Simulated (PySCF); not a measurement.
## Run report: C$_{6}$H$_{11}$FSi, excited-state calculation

System: C$_{6}$H$_{11}$FSi.
Method: TDA PBE0/STO-3G, vertical, gas phase, core orbitals frozen in the response (PySCF 2.14.0).

The run did not end well. The geometry comes from this level: GFN2-xTB. It belongs to a series of runs on one base structure; here: PBE0/STO-3G; 1 states, TDA; guess sap.

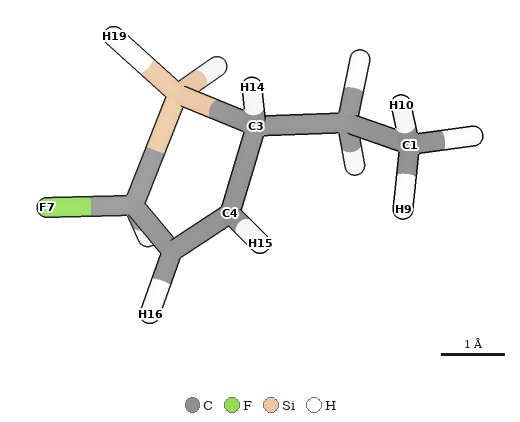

*The input geometry (stick view, seen at a tilt; atoms are numbered from 1 in the order of the input).*

Bond lengths as drawn: C–C 1.32 to 1.54 Å, C–F 1.39 Å, C–H 1.08 to 1.10 Å, C–Si 1.92 to 1.93 Å and H–Si 1.46 Å.

Input
```
{"job": {"kind": "uv", "xc": "PBE0", "basis": "STO-3G", "nstates": 1, "ntriplets": 2, "tda": true, "scf": {"guess": "sap"}}, "charge": 0, "multiplicity": 1}
C      2.576555    -0.570949    -0.035477
C      1.445799     0.435797    -0.219295
C      0.239685     0.163102     0.692991
C     -0.443901    -1.130424     0.344958
C     -1.676280    -1.112625    -0.134450
C     -2.355598     0.212205    -0.304344
F     -3.607465     0.195217     0.310597
Si    -1.150373     1.471527     0.514795
H      2.267556    -1.566785    -0.342712
H      2.886825    -0.610409     1.007106
H      3.437121    -0.284083    -0.636384
H      1.825108     1.436644    -0.000349
H      1.117263     0.426569    -1.261054
H      0.618954     0.091319     1.717994
H      0.096517    -2.055032     0.486843
H     -2.228656    -2.003982    -0.392018
H     -2.572530     0.403454    -1.363009
H     -0.806241     2.563479    -0.396931
H     -1.680146     1.944228     1.790652
```

The first line tells a small driver script what to run in PySCF; the rest is the geometry in Å.

Launch command:
```bash
OMP_NUM_THREADS=1 python <driver script> task.json out
```

What the program printed
```
final grid: 149872 points
cycle   1  E = -585.8290687873  dE =  1.769e+01  |g| = 5.492e+00  |ddm| = 1.527e+01
cycle   2  E = -532.1234854575  dE =  5.371e+01  |g| = 4.762e+00  |ddm| = 2.422e+01
cycle   3  E = -565.6934892981  dE = -3.357e+01  |g| = 5.997e+00  |ddm| = 2.528e+01
cycle   4  E = -598.4480370430  dE = -3.275e+01  |g| = 4.820e+00  |ddm| = 1.124e+01
cycle   5  E = -597.5879054517  dE =  8.601e-01  |g| = 5.232e+00  |ddm| = 2.575e+00
cycle   6  E = -597.4917045204  dE =  9.620e-02  |g| = 5.266e+00  |ddm| = 1.552e-01
cycle   7  E = -597.4437925931  dE =  4.791e-02  |g| = 5.262e+00  |ddm| = 2.797e-01
cycle   8  E = -597.0971313633  dE =  3.467e-01  |g| = 5.322e+00  |ddm| = 9.666e-01
cycle   9  E = -597.0267587693  dE =  7.037e-02  |g| = 5.366e+00  |ddm| = 6.573e-01
cycle  10  E = -589.8364912490  dE =  7.190e+00  |g| = 5.400e+00  |ddm| = 6.650e+00
[... 60 cycles left out ...]
cycle  71  E = -560.5558574294  dE =  4.118e-01  |g| = 5.187e+00  |ddm| = 4.887e-01
cycle  72  E = -561.7288328830  dE = -1.173e+00  |g| = 5.437e+00  |ddm| = 7.575e-01
cycle  73  E = -563.7150574866  dE = -1.986e+00  |g| = 5.590e+00  |ddm| = 1.137e+00
cycle  74  E = -507.5056112536  dE =  5.621e+01  |g| = 3.920e+00  |ddm| = 2.729e+01
cycle  75  E = -563.9854698688  dE = -5.648e+01  |g| = 5.655e+00  |ddm| = 2.727e+01
cycle  76  E = -563.0867165743  dE =  8.988e-01  |g| = 5.690e+00  |ddm| = 9.713e-01
cycle  77  E = -561.4086831716  dE =  1.678e+00  |g| = 5.215e+00  |ddm| = 8.136e-01
cycle  78  E = -561.3896672936  dE =  1.902e-02  |g| = 5.458e+00  |ddm| = 8.423e-01
cycle  79  E = -561.1728494593  dE =  2.168e-01  |g| = 5.350e+00  |ddm| = 3.011e-01
cycle  80  E = -562.1111128963  dE = -9.383e-01  |g| = 5.631e+00  |ddm| = 5.507e-01
SCF not converged, last energy = -562.1111128963
```

What the run reported

- outcome: not converged
- total energy: −562.111113 hartree
- HOMO: 12.01 eV
- LUMO: 12.59 eV
- dipole moment: 265.03 D
- hardware: 1 CPU thread, shared host
- wall time: 46 s
- peak memory: 0.48 GiB

Diagnosis

Settings chosen away from the usual ones: PBE0/STO-3G; 1 states, TDA; guess sap. The run did not converge. At least one of its steps failed, so the values that rest on that step are not results.

Hardware: one thread of AMD EPYC. The machine was shared with other jobs.
